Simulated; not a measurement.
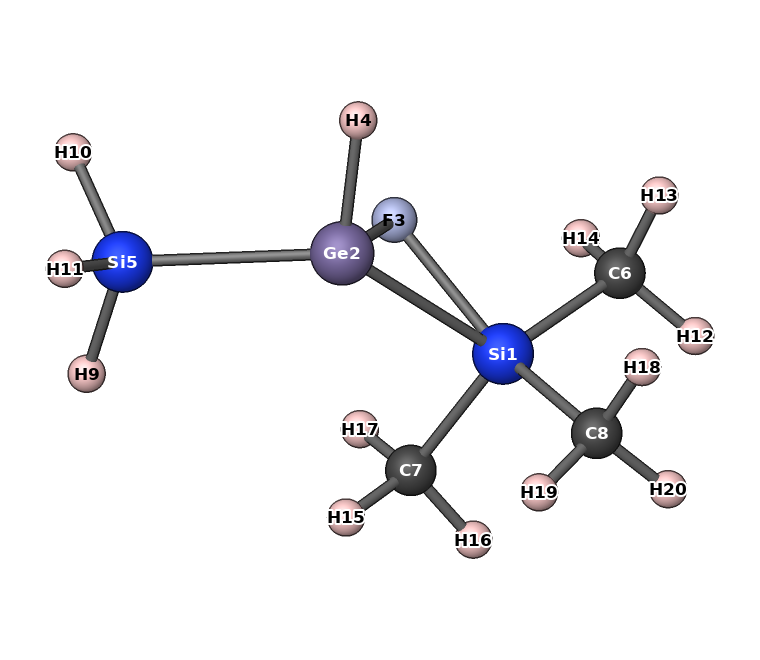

The questions are on Mulliken charges. The computed structure is the end point of a PBE0-D4/def2-TZVP saddle-point search. Method: RKS PBE0-D4/def2-TZVP.

Give the Mulliken charges atom by atom.

| atom | value (e) |
| --- | --- |
| Si1 | 0.35 |
| Ge2 | 0.19 |
| F3 | −0.33 |
| H4 | 0.00 |
| Si5 | −0.02 |
| C6 | −0.46 |
| C7 | −0.47 |
| C8 | −0.45 |
| H9 | −0.02 |
| H10 | −0.01 |
| H11 | −0.01 |
| H12 | 0.13 |
| H13 | 0.14 |
| H14 | 0.14 |
| H15 | 0.14 |
| H16 | 0.14 |
| H17 | 0.15 |
| H18 | 0.14 |
| H19 | 0.13 |
| H20 | 0.12 |

Mulliken values depend strongly on the basis set and can even reverse the polarity of a bond.

Cost: the PBE0-D4/def2-TZVP vibrational analysis behind this (20 atoms in its input) took 3.8 min (wall time) on one NVIDIA H100 GPU, with 4 threads (processor not recorded). The GPU was shared, and the program was a development build.
